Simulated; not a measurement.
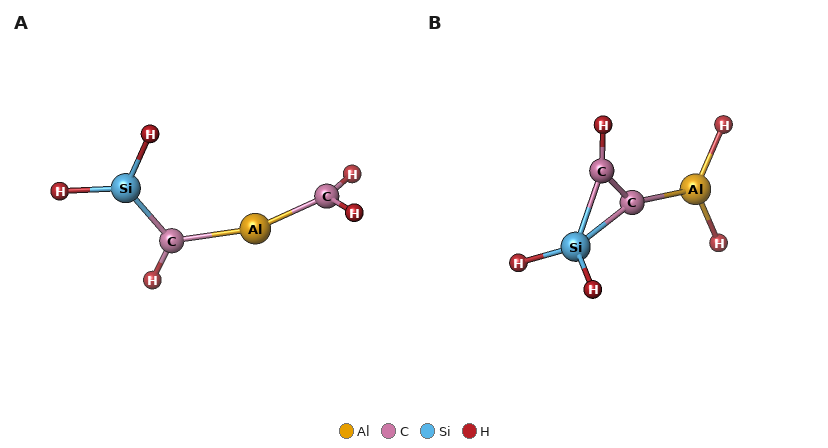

2 stationary structures of one formula. Geometries: PBE0-D4/def2-TZVP. Electronic energies: PBE-D4/def2-TZVPP, without zero-point energy. No frequency run is at hand to confirm each as a minimum. Each is one conformer, not always the lowest.

Rank them by energy, lowest first.

Answer. B is lowest; A lies 77.9 kJ/mol above it.

Give E(B) − E(A) in kJ/mol at these levels too: B3LYP-D4/def2-TZVPP; PBE0-D4/def2-TZVP; RHF-CCSD(T) (frozen core)/def2-TZVPP; PBE-D4/def2-TZVPP; r2SCAN-D4/def2-TZVPP; ωB97M-V/def2-TZVPP; PBE0-D4/def2-TZVPP.

```csv
level,E(B) − E(A) (kJ/mol)
B3LYP-D4/def2-TZVPP,−88.8
PBE0-D4/def2-TZVP,−97.5
RHF-CCSD(T) (frozen core)/def2-TZVPP,−93.8
PBE-D4/def2-TZVPP,−77.9
r2SCAN-D4/def2-TZVPP,−91.0
ωB97M-V/def2-TZVPP,−103.8
PBE0-D4/def2-TZVPP,−95.7
```

Timing: 14 timed runs behind this (inputs of 9 atoms) needed 2.1 to 50 s of wall time each (median 4.4 s), on 2 threads of AMD EPYC 7B13. The hosts were shared, so the times are rough. The program was a development build.
